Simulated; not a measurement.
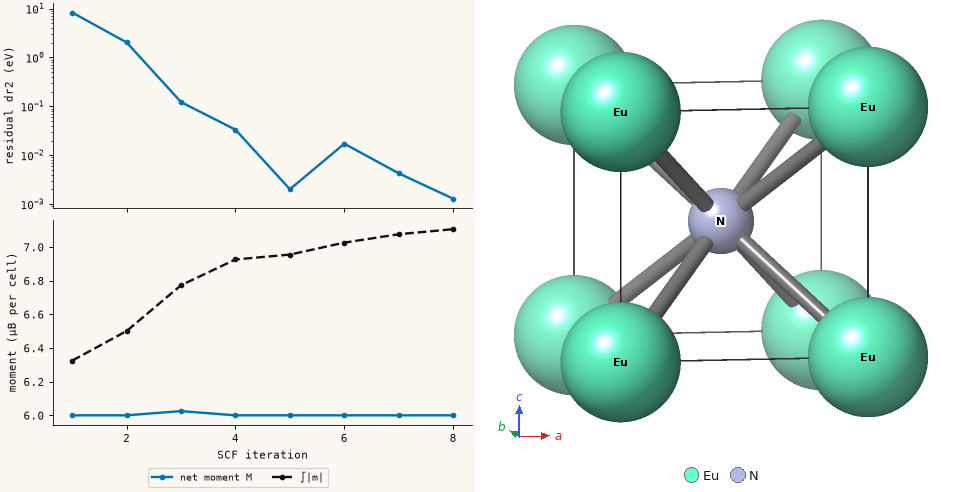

Beside the plot: the structure in its conventional cell.

The plot shows the SCF iterations of a calculation: density residual dr2, magnetic moments. dr2 is the charge part; the magnetisation has a residual of its own.

EuN (2 atoms in the cell), run with an electronic-structure code.

```
crystal:
  lattice:
    - [3.0730856431, 0.0, 0.0]
    - [0.0, 3.0730856431, 0.0]
    - [0.0, 0.0, 3.0730856431]
  atoms:
    - { symbol: Eu, position: [0.0, 0.0, 0.0], spin: 6.0 }
    - { symbol: "N", position: [0.5, 0.5, 0.5] }
  symmetry: { detect: false }
basis:
  ecutwfc: 420
  ecutrho_ratio: 4
kpoints:
  mp_grid: { grid: [12, 12, 12] }
hamiltonian:
  xc: rpbe
scf:
  occupations: { method: gaussian, width: 0.05 }
  convergence: { dr2_threshold: 1.0e-09 }
output:
  forces: true
  stress: true
magnetization:
  spin_polarized: true
```

Command:
```bash
dft run input.yaml --threads 2 --pin off --max-ram 2662MiB --backend cpu --events-out ev --progress --plain --runs-dir out
```

Was self-consistency reached?

Answer. It was still iterating, at step 8, when the time limit ended it. The residual is still falling at the last step (down to 1.3 × 10⁻³).

Read the residual at the first and at the last step drawn.

Answer. It starts near 8 and ends near 1.3 × 10⁻³ eV.

How do the moments develop?

Answer. The net moment stays at 6.0 μB per cell, though in an unconverged run this needn't be final.

Run time: the run behind this (2 atoms in its input) was stopped at its time limit after 63 s of wall time on 2 threads of Arm Neoverse V1, with a peak memory of 1.1 GiB. The host was shared with other jobs. The program was a development build.
